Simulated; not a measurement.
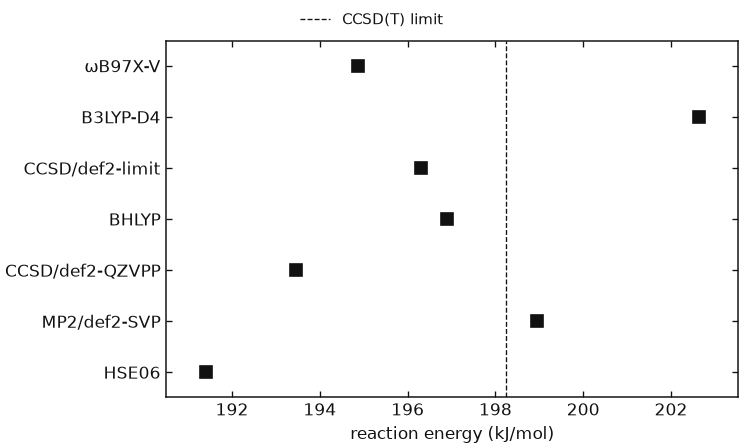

Electronic reaction energy of LiF ([Li][F]) + H₂ ([H][H]) → LiH ([LiH]) + HF (F) (SMILES in brackets) at several levels (functionals in def2-TZVPP unless a basis is named), isolated molecules at PBE0-D4 triple-zeta geometries, minima by their frequencies, no zero-point or thermal terms. The line is frozen-core CCSD(T) at the basis limit (MP2 extrapolated from triple and quadruple zeta, plus CCSD(T) less MP2 in a smaller set). No dispersion term is added to BHLYP and HSE06. The distance of CCSD/def2-QZVPP and MP2/def2-SVP to the limit includes basis error. The limit lies 8.7 kJ/mol from CCSD(T)/def2-TZVPP, so the line itself is uncertain by a part of that.

Q: Which level comes closest to the line (CCSD(T) limit), and which misses most?

A: Closest MP2/def2-SVP (198.9 kJ/mol), against 198.2 kJ/mol; farthest HSE06 (191.4 kJ/mol).

Q: What range do the values span, the line included?

A: From 191.4 kJ/mol (HSE06) to 202.6 kJ/mol (B3LYP-D4).

Known limits of this run: outer-core shells are correlated without core-valence functions, which makes the correlated values less sure.
